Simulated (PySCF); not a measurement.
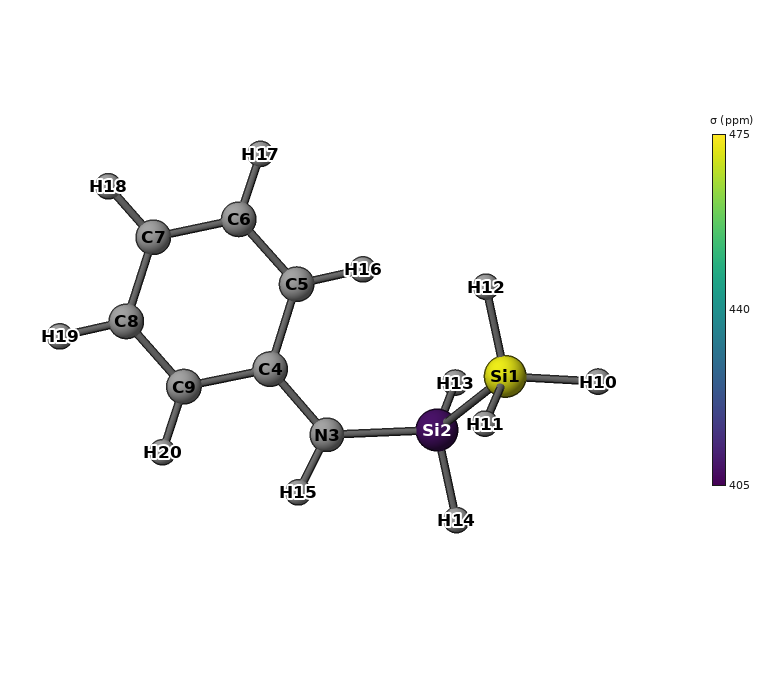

Atoms are coloured by their isotropic NMR shieldings (Si only, the others grey). The geometry was computed by an optimisation with GFN2-xTB. No frequency run is at hand to confirm it as a minimum. Properties computed with GIAO PBE0/pcSseg-1 NMR shielding, non-relativistic, gas phase (PySCF 2.14.0).

Give the isotropic NMR shieldings of the Si atoms atom by atom.

```tsv
atom	σ (ppm)
Si1	472.1
Si2	408.4
```

The geometry is semi-empirical. Around Si such bond lengths and angles can be off by a tenth of an ångström or more and by several degrees, and values that hang on the shape move with them.

The PBE0/pcSseg-1 NMR shielding run behind this (20 atoms in its input) took 37 s of wall time on one thread (processor not recorded).
